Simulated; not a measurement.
## Electronic structure of FH5SSn in real space

Input

```
crystal:
  periodic: [false, false, false]
  atoms:
    - {symbol: Sn, position_ang: [-0.819090, -0.490389, -0.189911]}
    - {symbol: F, position_ang: [0.913788, -0.847204, 1.095602]}
    - {symbol: H, position_ang: [-0.584894, -1.185795, -1.722602]}
    - {symbol: H, position_ang: [-1.510753, -1.632865, 0.880342]}
    - {symbol: H, position_ang: [-1.762888, 0.928709, -0.100957]}
    - {symbol: H, position_ang: [1.440295, 0.015855, 0.500623]}
    - {symbol: S, position_ang: [1.368813, 1.122864, -0.649577]}
    - {symbol: H, position_ang: [0.954731, 2.088724, 0.186481]}
basis:
  gaussian: {orbitals: def2-TZVPP}
hamiltonian: {xc: pbe0, dispersion: d4}
output: {orbitals: {seedname: orbitals}}
```

Command:

```sh
dft run in.yaml --threads 4 --pin off --events-out ev --progress --plain --max-ram 9574MiB
```

A transition-state structure; geometry: PBE0-D4/def2-TZVP; core potentials replace the inner electrons of Sn.

These are results of RKS PBE0-D4/def2-TZVPP, not measurements.

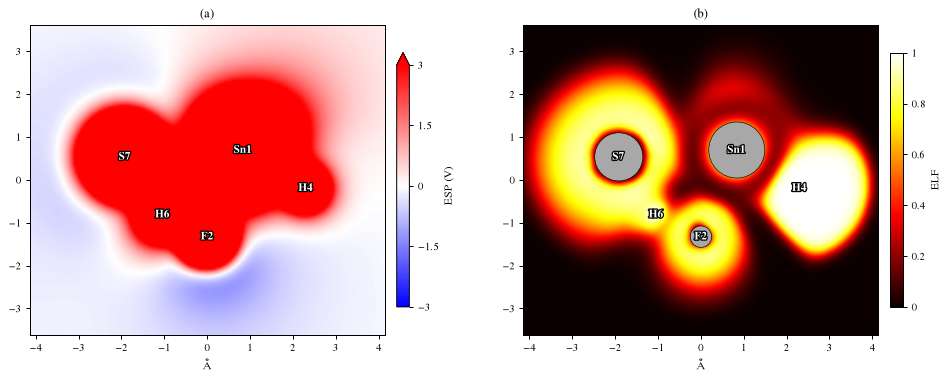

Figure 1. (a) molecular electrostatic potential; (b) ELF on the plane of atoms F2, H6 and S7. Grey discs cover the atomic cores in the ELF map.

**Read the bonding off the picture.**

The plane passes through Sn, F, H and S nuclei. F2···H6 (1.17 Å): the ELF climbs to about 0.90 towards the hydrogen, whose own shell it is. Sn–F (2.19 Å): the ELF is about 0.10 at the midpoint. Sn–S (2.76 Å): the ELF peaks at about 0.85 in the valence shell of S, 0.9 Å from its nucleus, and drops to about 0.15 between the two atoms. Sn–H (1.71 Å): the ELF climbs to about 1 towards the hydrogen. The ELF also peaks beside F2 and S7, away from the bonds: lone-pair regions. In this plane, outside the dense part of the molecule, the potential is most negative (−1.2 V) near F2.

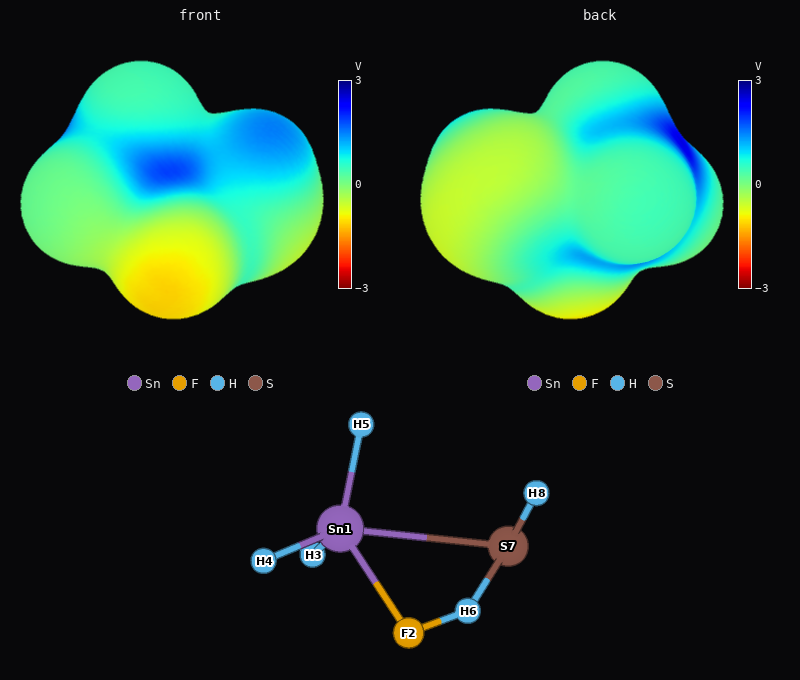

Figure 2. The molecular electrostatic potential painted on the density surface at 0.002 e/bohr³, seen from the front and from behind; the colour scale runs from red (negative) to blue (positive). The bare structure is drawn below in the same view.

**Which sites attract a positive test charge, and which a negative one?**

A positive charge is drawn to the negative regions and a negative charge to the positive ones. The most negative region (about −1.1 V) lies over F2, the most positive (about +2.3 V) over Sn1.

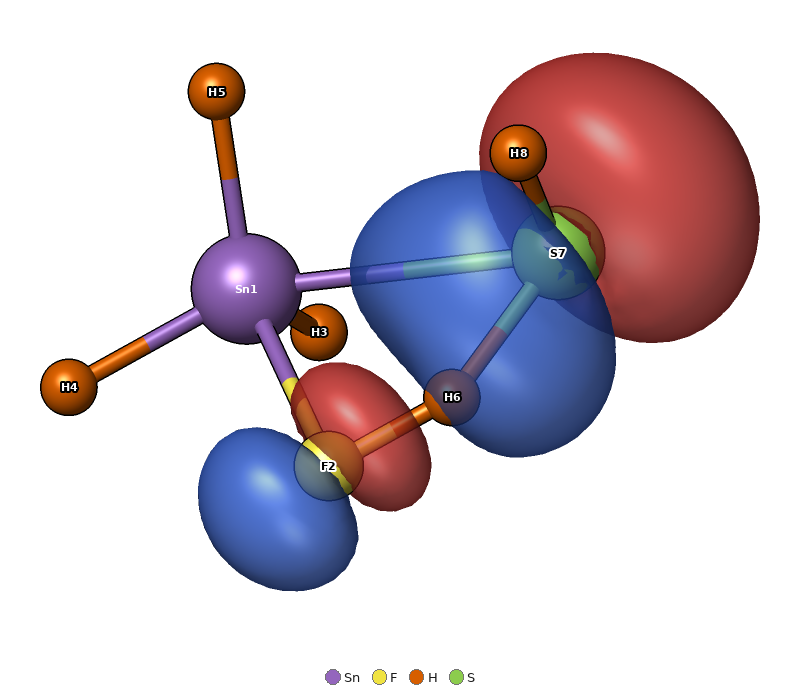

Figure 3. The HOMO−1 at ±0.1 Å⁻³ᐟ² (blue and red are the two phases), seen at a tilt.

**Where does this orbital lie, and at what energy?**

Its weight (Hirshfeld) is mainly on S7 (about 65 %), F2 (about 20 %) and H6 (about 5 %). Its energy is −8.37 eV.

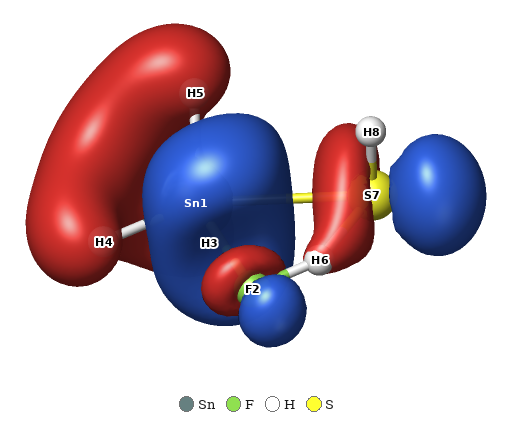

Figure 4. The LUMO at ±0.08 Å⁻³ᐟ² (blue and red are the two phases), seen at a tilt.

**Where does this orbital lie, and at what energy?**

It lies mainly on Sn1 (about 55 %), S7 (about 15 %), F2 (about 10 %) and H5 (about 5 %). Its energy is −1.46 eV.

Timing: a run of the PBE0-D4/def2-TZVPP calculation behind this (8 atoms in its input) took 2.2 s on 4 threads of Arm Neoverse V2. The host was shared, so the time is rough. The program was a development build.
